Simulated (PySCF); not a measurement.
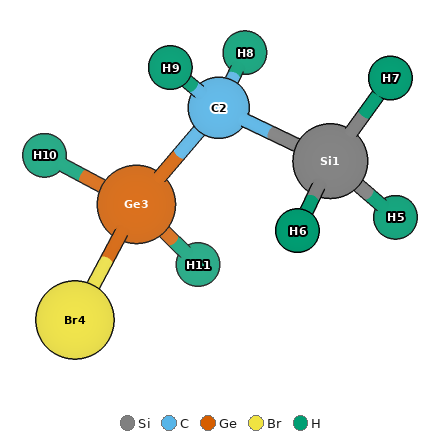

CH₇BrGeSi, SMILES [SiH3][CH2][GeH2][Br], singlet. Vertical core-electron binding energies by ΔSCF (SCAN, pcX-2 on the ionised atom, pcseg-1 elsewhere, spin-free X2C; PySCF, at a PBE0-D3(BJ)/def2-SVP geometry (no frequency check)), gas phase, against the vacuum level. One atom of each kind was ionised; within a panel, areas follow the number of like atoms and 2j + 1 (2p levels are split by first-order spin-orbit coupling, an approximation), Gaussians of 1.0 eV full width. Only the regions named are shown. Lines closer than the width merge in the curve.

Predict the Si 2p photoelectron lines.

| level | atoms | binding energy (eV) |
| --- | --- | --- |
| Si 2p1/2 | Si1 | 107.4 |
| Si 2p3/2 | Si1 | 106.8 |

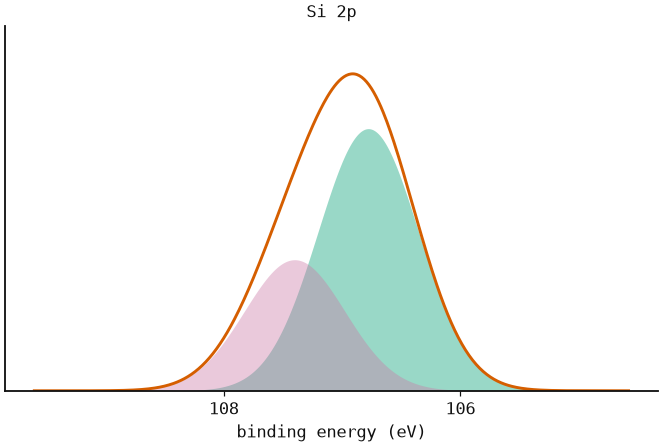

Note: one conformer of a flexible molecule.

The PySCF run behind this (11 atoms in its input) took 18 s of wall time on one thread of Arm Neoverse V2, with a peak memory of 0.47 GiB. The host was shared, so the time is rough.
